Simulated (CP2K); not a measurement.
# C3H7N (azetidine) at Pade/SZV-MOLOPT-SR-GTH (core potential)

Aim: the vertical singlet–triplet gap of C3H7N (azetidine) at Pade/SZV-MOLOPT-SR-GTH (core potential), from 2 runs. 

Program for the calculation: CP2K 2026.2.

1 further run of the same task is left out (set aside as unsound or not needed).

### 1 The structure to begin with

The species is C3H7N (11 atoms), meant as a singlet with charge 0. As SMILES, `C1CNC1`. The shape is that of a PBE0-D4/def2-TZVP optimisation.

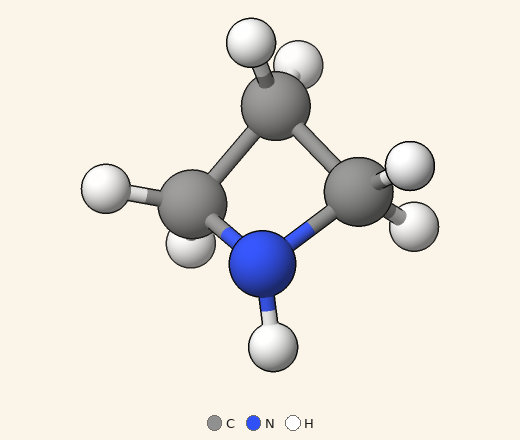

Viewed from a chosen angle; carbon grey, nitrogen blue, hydrogen white.

### 2 A single-point energy at Pade/SZV-MOLOPT-SR-GTH (core potential)

File run.inp:

```
&FORCE_EVAL
  METHOD QUICKSTEP
  &DFT
    BASIS_SET_FILE_NAME BASIS_MOLOPT
    POTENTIAL_FILE_NAME GTH_POTENTIALS
    CHARGE 0
    MULTIPLICITY 1
    &QS
      METHOD GPW
      EPS_DEFAULT 1.0E-10
    &END QS
    &MGRID
      CUTOFF 400
      REL_CUTOFF 50
      NGRIDS 4
    &END MGRID
    &POISSON
      PERIODIC NONE
      POISSON_SOLVER MULTIPOLE
    &END POISSON
    &SCF
      SCF_GUESS ATOMIC
      EPS_SCF 1.0E-06
      MAX_SCF 100
      ADDED_MOS 3
      &DIAGONALIZATION
        ALGORITHM STANDARD
      &END DIAGONALIZATION
      &MIXING
        METHOD DIRECT_P_MIXING
        ALPHA 0.4
      &END MIXING
    &END SCF
    &XC
      &XC_FUNCTIONAL PADE
      &END XC_FUNCTIONAL
    &END XC
    &PRINT
      &MOMENTS
        PERIODIC F
        REFERENCE COM
        MAX_MOMENT 1
      &END MOMENTS
      &MO ON
        ENERGIES T
        OCCUPATION_NUMBERS T
        NDIGITS 6
        &EACH
          QS_SCF 0
        &END EACH
        ADD_LAST NUMERIC
      &END MO
      &HIRSHFELD OFF
      &END HIRSHFELD
    &END PRINT
  &END DFT
  &SUBSYS
    &CELL
      ABC [angstrom] 9.8 9.6 10.3
      PERIODIC NONE
    &END CELL
    &COORD
      C      4.188185     5.037930     4.639100
      C      4.289255     4.232390     5.943610
      N      5.531495     3.630950     5.433200
      C      5.686125     4.737460     4.475530
      H      3.582945     4.529730     3.888380
      H      3.884555     6.081270     4.709150
      H      4.433335     4.887670     6.813760
      H      3.492455     3.518730     6.168580
      H      6.278835     3.520310     6.106220
      H      6.307545     5.565330     4.844000
      H      6.044685     4.441540     3.486240
    &END COORD
    &KIND C
      BASIS_SET SZV-MOLOPT-SR-GTH-q4
      POTENTIAL GTH-PADE-q4
    &END KIND
    &KIND N
      BASIS_SET SZV-MOLOPT-SR-GTH-q5
      POTENTIAL GTH-PADE-q5
    &END KIND
    &KIND H
      BASIS_SET SZV-MOLOPT-SR-GTH-q1
      POTENTIAL GTH-PADE-q1
    &END KIND
  &END SUBSYS
&END FORCE_EVAL

&GLOBAL
  PROJECT_NAME run
  RUN_TYPE ENERGY
  PRINT_LEVEL MEDIUM
&END GLOBAL
```

Started as:

```
$ OMP_NUM_THREADS=1 cp2k.psmp -i run.inp -o run.out
```

Log:

```text
CP2K| version string:                                       CP2K version 2026.2
[...]
 GLOBAL| Method name                                                        CP2K
[...]
 GLOBAL| Run type                                                         ENERGY
[...]
 DFT| Spin restricted Kohn-Sham (RKS) calculation                            RKS
 DFT| Multiplicity                                                             1
[...]
 DFT| Charge                                                                   0
[...]
 FUNCTIONAL| PADE:
 QS| Method:                                                                 GPW
[...]
 QS| Density cutoff [a.u.]:                                                200.0
[...]
 QS| Relative density cutoff [a.u.]:                                        25.0
[...]
                             - Atoms:                                         11
[...]
                             - Spherical basis functions:                     23
[...]
 Number of electrons:                                                         24
[...]
     1 P_Mix/Diag. 0.40E+00    0.3     1.33938959       -29.6431460658 -2.96E+01
[...]
    12 DIIS/Diag.  0.20E-06    0.4     0.00000020       -30.9410599608 -7.17E-12
  *** SCF run converged in    12 steps ***
[...]
  Overlap energy of the core charge distribution:               0.00000339613506
  Self energy of the core charge distribution:                -73.07785235884005
  Core Hamiltonian energy:                                     23.92134402221868
  Hartree energy:                                              28.45410692032239
  Exchange-correlation energy:                                -10.23866194064162
  Total energy:                                               -30.94105996080554
[...]
                     Mulliken Population Analysis
 #  Atom  Element  Kind  Atomic population                           Net charge
       1     C        1          4.220872                             -0.220872
       2     C        1          4.133871                             -0.133871
       3     N        2          5.434302                             -0.434302
       4     C        1          4.133846                             -0.133846
       5     H        3          0.874112                              0.125888
       6     H        3          0.884916                              0.115084
       7     H        3          0.893096                              0.106904
       8     H        3          0.880604                              0.119396
       9     H        3          0.770807                              0.229193
      10     H        3          0.893029                              0.106971
      11     H        3          0.880546                              0.119454
 # Total charge                             24.000000                 -0.000000
[...]
  Dipole moment [Debye]
    X=  0.1948941E+00 Y=  0.1436309E+01 Z=  0.6780655E+00  Total=      1.6002316
 ENERGY| Total FORCE_EVAL ( QS ) energy [hartree]            -30.941059960805543
[...]
```

Wall time 6 s (1 thread of Arm Neoverse V1, shared host); peak memory 0.7 GiB.

### 3 The triplet at the same level

File molecule.inp:

```
&global
    project molecule
    run_type ENERGY
    print_level MEDIUM
&end global

&force_eval
    method Quickstep
    &dft
        basis_set_file_name BASIS_MOLOPT
        potential_file_name GTH_POTENTIALS
        charge 0
        multiplicity 3
        unrestricted_kohn_sham T
        ! Quickstep
        &qs
            method GPW
            eps_default 1.0E-10
        &end qs
        ! plane-wave cutoff in Ry
        &mgrid
            cutoff 400
            rel_cutoff 50
            ngrids 4
        &end mgrid
        ! no periodic images
        &poisson
            periodic NONE
            poisson_solver MULTIPOLE
        &end poisson
        ! SCF settings
        &scf
            scf_guess ATOMIC
            eps_scf 1.0E-06
            max_scf 30
            &ot ON
                minimizer DIIS
                preconditioner FULL_SINGLE_INVERSE
            &end ot
            &outer_scf
                eps_scf 1.0E-06
                max_scf 5
            &end outer_scf
        &end scf
        ! functional
        &xc
            &xc_functional PADE
            &end xc_functional
        &end xc
        ! extra output
        &print
            &moments
                periodic F
                reference COM
                max_moment 1
            &end moments
            &mo_cubes
                nlumo 3
                nhomo -1
                write_cube F
            &end mo_cubes
            &hirshfeld OFF
            &end hirshfeld
        &end print
    &end dft
    &subsys
        &cell
            abc [angstrom] 9.8 9.6 10.3
            periodic NONE
        &end cell
        &coord
            C     -0.695400     0.475810    -0.497970
            C     -0.594330    -0.329730     0.806540
            N      0.647910    -0.931170     0.296130
            C      0.802540     0.175340    -0.661540
            H     -1.300640    -0.032390    -1.248690
            H     -0.999030     1.519150    -0.427920
            H     -0.450250     0.325550     1.676690
            H     -1.391130    -1.043390     1.031510
            H      1.395250    -1.041810     0.969150
            H      1.423960     1.003210    -0.293070
            H      1.161100    -0.120580    -1.650830
        &end coord
        &topology
            &center_coordinates
            &end center_coordinates
        &end topology
        &kind C
            basis_set SZV-MOLOPT-SR-GTH-q4
            potential GTH-PADE-q4
        &end kind
        &kind N
            basis_set SZV-MOLOPT-SR-GTH-q5
            potential GTH-PADE-q5
        &end kind
        &kind H
            basis_set SZV-MOLOPT-SR-GTH-q1
            potential GTH-PADE-q1
        &end kind
    &end subsys
&end force_eval
```

Started as:

```
$ OMP_NUM_THREADS=1 cp2k.psmp -i molecule.inp -o molecule.out
```

Log, cut to the lines that bear on the results:

```text
CP2K| version string:                                       CP2K version 2026.2
[...]
 GLOBAL| Method name                                                        CP2K
[...]
 GLOBAL| Run type                                                         ENERGY
[...]
 DFT| Spin unrestricted (spin-polarized) Kohn-Sham calculation               UKS
 DFT| Multiplicity                                                             3
[...]
 DFT| Charge                                                                   0
[...]
 FUNCTIONAL| PADE:
 QS| Method:                                                                 GPW
[...]
 QS| Density cutoff [a.u.]:                                                200.0
[...]
 QS| Relative density cutoff [a.u.]:                                        25.0
[...]
                             - Atoms:                                         11
[...]
                             - Spherical basis functions:                     23
[...]
 Number of electrons:                                                         13
[...]
     1 OT DIIS     0.80E-01    0.7     0.15154157       -28.2086530531 -2.82E+01
[...]
    14 OT DIIS     0.80E-01    0.9     0.00000091       -30.5781203503 -2.14E-10
  *** SCF run converged in    14 steps ***
[...]
  Overlap energy of the core charge distribution:               0.00000339613506
  Self energy of the core charge distribution:                -73.07785235884005
  Core Hamiltonian energy:                                     24.57513912644803
  Hartree energy:                                              28.20289963109413
  Exchange-correlation energy:                                -10.27831014515786
  Total energy:                                               -30.57812035032068
[...]
                     Mulliken Population Analysis
 #  Atom  Element  Kind  Atomic population (alpha,beta) Net charge  Spin moment
       1     C        1         2.203201     2.065661    -0.268862     0.137541
       2     C        1         2.270027     1.925317    -0.195344     0.344710
       3     N        2         3.140864     2.103743    -0.244607     1.037121
       4     C        1         2.269898     1.925352    -0.195250     0.344546
[...]
  Dipole moment [Debye]
    X=  0.1195514E+01 Y= -0.2500884E+00 Z=  0.1047894E+01  Total=      1.6093101
[...]
 HOMO - LUMO gap [eV] :    1.978229
 ENERGY| Total FORCE_EVAL ( QS ) energy [hartree]            -30.578120350320681
[...]
```

Run time: 41 s. Hardware: 1 thread of Arm Neoverse V1, shared host; peak memory 0.77 GiB.

### 4 Summary of results

At Pade/SZV-MOLOPT-SR-GTH (core potential):

| quantity | value |
| --- | --- |
| singlet: total energy | -30.94106 Eh |
| singlet: dipole moment | 1.60 D |
| singlet: HOMO energy | -2.82 eV |
| singlet: LUMO energy | 6.25 eV |
| singlet: HOMO–LUMO gap | 9.07 eV |
| triplet: total energy | -30.57812 Eh |
| triplet: dipole moment | 1.61 D |
| triplet: ⟨S²⟩ | 2.002 |
| vertical energy of the triplet above the singlet | 9.876 eV |

**Reading.** At this shape the triplet lies 9.88 eV (953 kJ/mol) above the singlet. In a minimal basis such a difference can be off by several eV, whatever the method.
